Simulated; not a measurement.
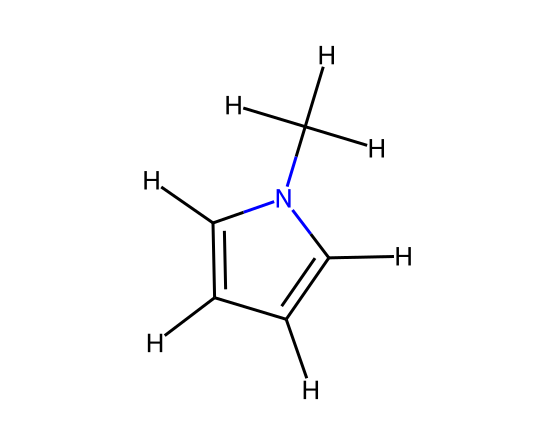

A structural formula.

**Give its SMILES.**

Cn1cccc1

**Give the formula, hydrogens included.**

C5H7N.

**An optimisation with PBE0-D4/def2-TZVP gave a structure of which point group?**

Cs.

The parts below concern this one geometry. Atoms keep their numbers from picture to picture. The geometry was computed by an optimisation with PBE0-D4/def2-TZVP.

**Geometry**

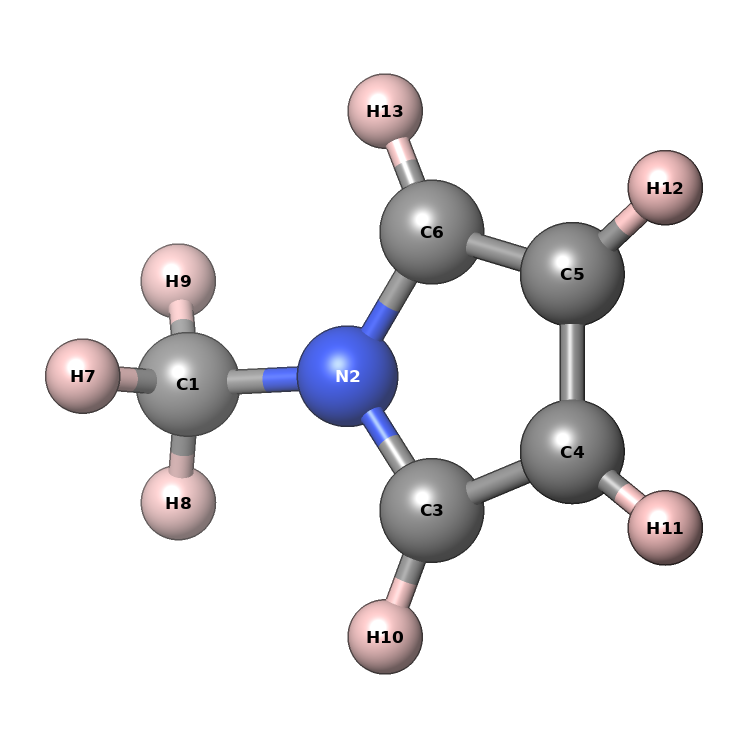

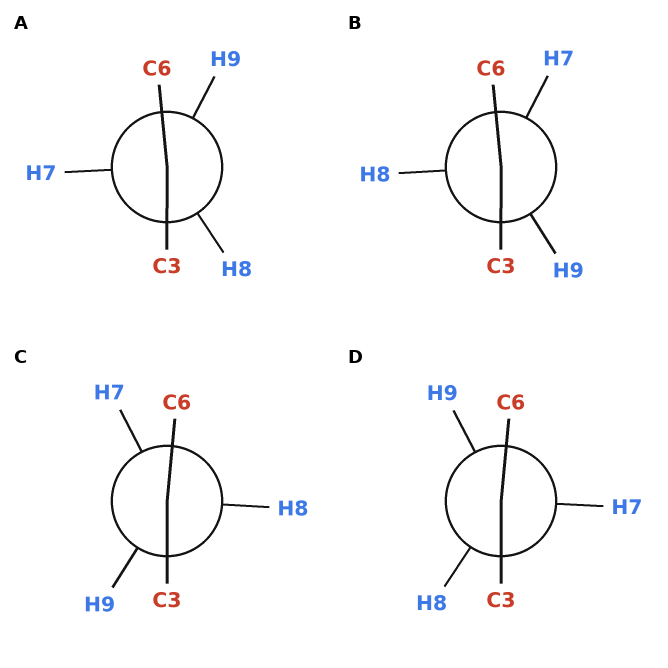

Atoms fade into the background with distance from the viewer. Bonds that would overlap in a projection are set slightly apart.

**Which Newman projection shows the view along N2–C1, with N2 in front?**

A. The torsion angle C3–N2–C1–H7 is 87°, about perpendicular.

**Charges**

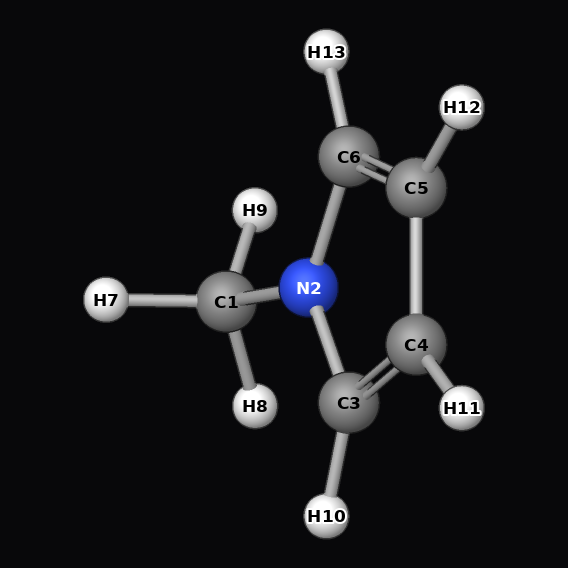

The questions are on Mulliken charges. Level of theory: RKS PBE0-D4/def2-TZVP.

**Which atom carries the highest charge (most positive or least negative)?**

H7, H8, H9 (0.14 e).

**And the lowest?**

C1 (−0.32 e).

Give the Mulliken charges atom by atom.

```
atom  value (e)
  C1      −0.32
  N2       0.06
  C3      −0.15
  C4      −0.18
  C5      −0.18
  C6      −0.15
  H7       0.14
  H8       0.14
  H9       0.14
 H10       0.13
 H11       0.12
 H12       0.12
 H13       0.13
```

**Electronic properties**

Method: RKS CAM-B3LYP-D4/def2-TZVPP.

**Estimate the HOMO–LUMO gap.**

9.26 eV.

**Estimate the HOMO energy (Kohn–Sham orbital).**

−7.29 eV.

**Estimate the dispersion correction.**

−23.4 kJ/mol.

**Vibrations**

Harmonic vibrations computed with RKS PBE0-D4/def2-TZVP at a stationary point of the same level.

**List the wavenumbers.**

33 modes: 77, 196, 359, 629, 629, 685, 694, 734, 821, 864, 889, 995, 1067, 1094, 1106, 1114, 1143, 1294, 1346, 1426, 1441, 1452, 1483, 1512, 1562, 1572, 3048, 3120, 3152, 3253, 3262, 3273, 3282 cm⁻¹.

**Dipole moment**

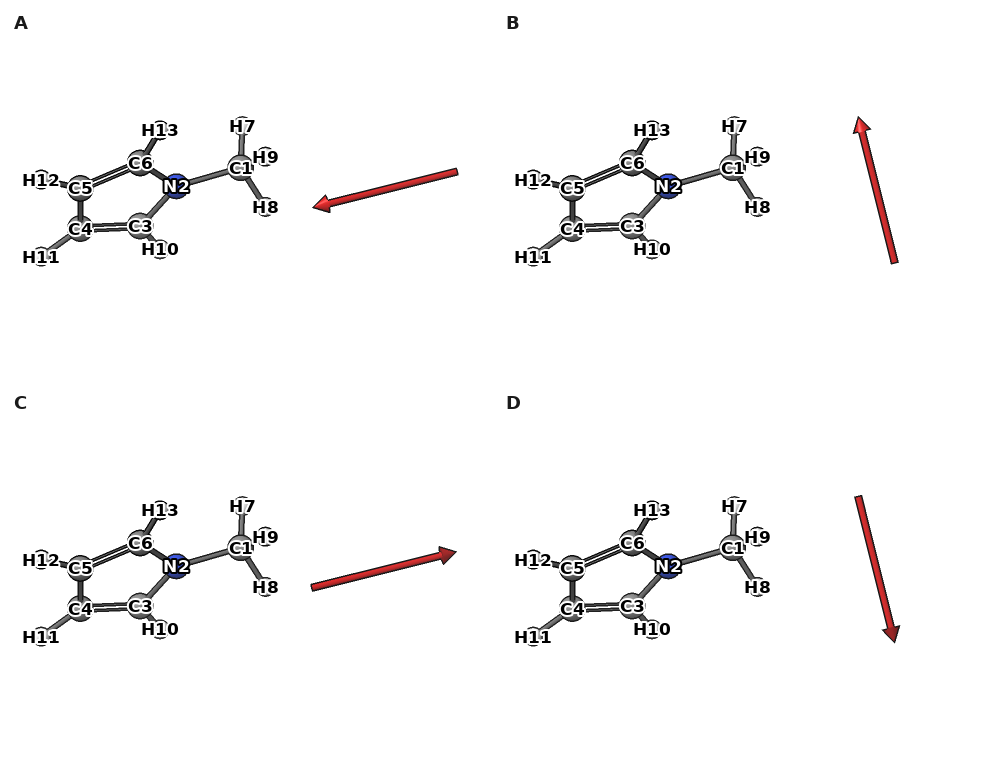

The same molecule four times, each with an arrow. Method: RKS PBE0-D4/def2-TZVP.

**Which arrow points along the dipole moment, from the negative to the positive end?**

C. The dipole moment is 2.15 D; it points from the side of H11, H12 to the side of H7, H8, H9 (the outermost atoms at the two ends).

Mulliken values depend strongly on the basis set and can even reverse the polarity of a bond.

Wall-clock times with 13 atoms in the input: CAM-B3LYP-D4/def2-TZVPP single point, 3.6 s; PBE0-D4/def2-TZVP relaxation, 25 s; PBE0-D4/def2-TZVP vibrational analysis, 3.4 min. They ran on 4 threads of Arm Neoverse V2. Launch command: `dft run in.yaml --threads 4 --pin off --events-out ev --progress --plain --max-ram 10444MiB`. Each time covers all that its run computed. The hosts were shared with other jobs. The program was a development build.
